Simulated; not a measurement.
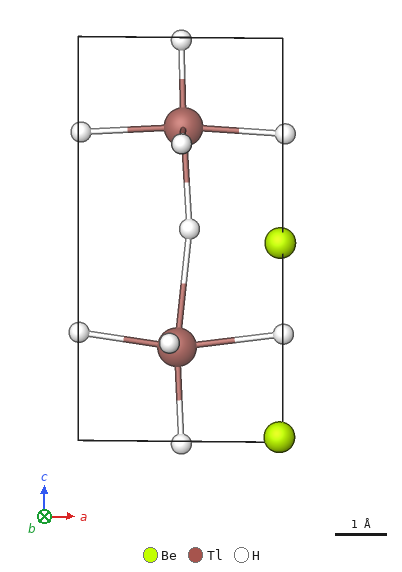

Crystalline BeTlH₃ (built on the KZnF3-221 type type), before the relaxation. The picture is a ball-and-stick view of the cell of the calculation, reduced to other axes, seen along the b axis. Lengths and directions refer to the drawn axes.

Case: shaken.

Level of theory: DFT, PBEsol, plane waves, PAW.

The input:
```yaml
crystal:
  lattice:
    - [4.1289494025, 0.0149754699, 0.0043814193]
    - [0.0299509398, 7.9221770343, -0.0367595136]
    - [0.0043814193, -0.0183797568, 4.0081017257]
  atoms:
    - { symbol: Be, position: [0.0137143975, -0.0125930116, 0.01611025] }
    - { symbol: Tl, position: [0.5104118358, 0.2216228801, 0.4853926747] }
    - { symbol: H, position: [-0.0372100995, 0.2635705475, 0.4945296003] }
    - { symbol: H, position: [0.5020534122, 0.0065683237, 0.4958561225] }
    - { symbol: H, position: [0.497052073, 0.2362851254, -0.0130034264] }
    - { symbol: Be, position: [0.0525064003, 0.506715383, 0.011521286] }
    - { symbol: Tl, position: [0.5005640371, 0.7668809079, 0.5169787566] }
    - { symbol: H, position: [0.0539357949, 0.7574172941, 0.553970963] }
    - { symbol: H, position: [0.4929900296, 0.4741330417, 0.456061444] }
    - { symbol: H, position: [0.4791434663, 0.7322992981, -0.0036270163] }
kpoints:
  mp_grid: { grid: [4, 2, 4] }
hamiltonian:
  xc: pbesol
scf:
  occupations: { method: fermi_dirac, width: 0.05 }
relax:
  f_tol: 0.01
  cell: {}
  max_steps: 120
```

Command:
```bash
dft run input.yaml --threads 2 --pin off --max-ram 2211MiB --backend cpu --events-out ev --progress --plain --runs-dir out
```

**Where does the relaxation end?**

After 64 accepted moves (72 points after the start) the energy has fallen by 8.972 eV per cell of the calculation. Largest force component: 2.3 eV/Å at the start, 0.0036 eV/Å at the end. The pressure goes from 0.26 to 0.00 GPa. The line search rejected the trial steps at points 25, 35, 49, 60, 70 of the run, counted from 0. At 3 points the geometry stayed and the basis and grid were re-selected for the new cell (energy shift of 71.2 meV per cell of the calculation at most each time). The largest move relative to the cell is that of H10, 2.61 Å roughly along −b. Largest moves by element: H 2.61 Å, Tl 2.35 Å, Be 2.28 Å. Cell: a 4.008 → 4.664 Å (+16.4 %), b 4.129 → 4.333 Å (+4.9 %), c 7.922 → 7.816 Å (−1.3 %), α 90.4° → 103.2°, β 90.5° → 78.0°, γ 90.1° → 117.4°. Volume +3.4 %. Some distances before and after: Tl7–H10 2.104 → 6.619 Å, Be1–H9 4.857 → 1.463 Å, Tl7–H9 2.330 → 5.435 Å, Tl7–H10 (another image) 1.945 → 4.642 Å. New near contacts form, among them: Be1–H10 (2.78 → 1.48 Å), Be1–H8 (2.59 → 1.42 Å), Be1–H9 (4.86 → 1.46 Å), Be6–H10 (2.52 → 1.51 Å). Near contacts open, among them: Tl2–H4 (1.71 → 2.86 Å), Tl2–H5 (2.00 → 3.56 Å), Tl7–H10 (1.95 → 4.64 Å), Tl7–H10 (2.10 → 6.62 Å). The space group stays P1 (No. 1). Cost: 3.1 min on 2 threads of Arm Neoverse V2 (shared host), peak memory 0.4 GiB.

The structure at the end:

```
CELL_PARAMETERS angstrom
4.17657 0.44107 1.06564
0.83820 7.72991 0.79681
1.03065 0.40279 4.53122
ATOMIC_POSITIONS crystal
Be 0.22087 0.69099 0.04313
Tl 0.42794 0.22383 0.43992
H 0.80078 0.39450 0.41619
H 0.80941 0.01512 0.78768
H 0.09809 0.36793 0.84276
Be 0.02328 0.46558 0.09787
Tl 0.99610 0.84429 0.51406
H 0.43466 0.78717 0.74897
H 0.35404 0.50254 0.08776
H 0.90000 0.66095 0.03545
```

The end point in the same view:

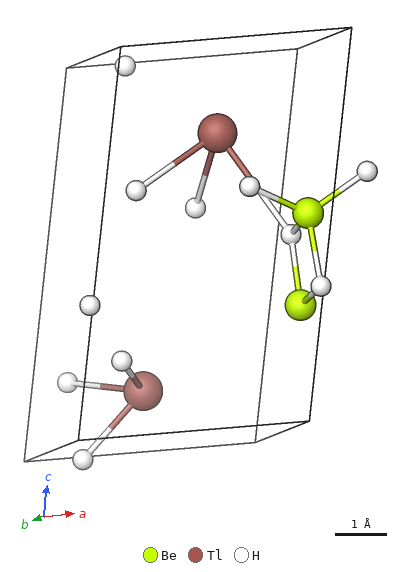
